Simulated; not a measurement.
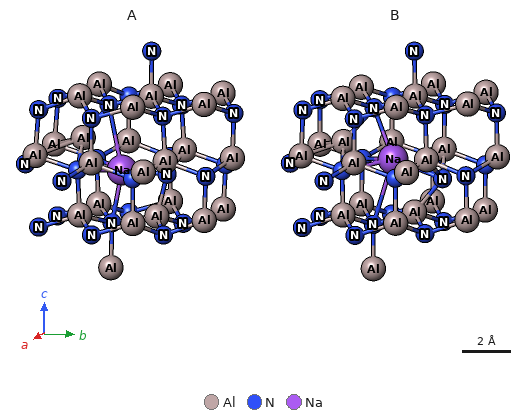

Two geometries of a defect cell of composition Al₄₈N₄₈Na, drawn at one scale. One is the start of a relaxation, the other its converged end. A ball-and-stick model of the atoms within 5.0 Å of the atom that moves most (axes of the cell of the calculation (origin shifted)), seen slightly off an axis.

Level of theory: DFT, PBEsol, PAW, plane waves. Set-up: plane-wave cutoff 420 eV; k-point mesh 1 × 1 × 1; mesh shifted by (0.25, 0.25, 0.25); collinear spin; atoms relaxed in a fixed cell; force threshold 0.03 eV/Å; at most 80 steps.

Q: Which of the two is the end point?

A: Structure A is the relaxed one. After 7 geometry steps the energy has fallen by 6.436 eV per cell of the calculation. The largest force component goes from 8.1 to 0.013 eV/Å. The largest move is that of the Na atom, 0.60 Å along [0 −2 −3]. Largest moves by element: Na 0.60 Å, N 0.57 Å, Al 0.28 Å. The cell doesn't change. Among the contacts that change: N–Na 2.959 → 2.311 Å, Al–Na 3.258 → 2.747 Å, N–Na 2.318 → 2.824 Å, Al–Na 3.223 → 2.744 Å. Bond angles that change, for instance: N–Al–N 148.2° → 114.6°, Al–N–Na 70.0° → 99.5°, N–Na–N 130.5° → 104.7°. The run took 8.4 s on 1 × NVIDIA GB200 with 8 threads of Arm Neoverse-V2, peak memory 2 GiB.
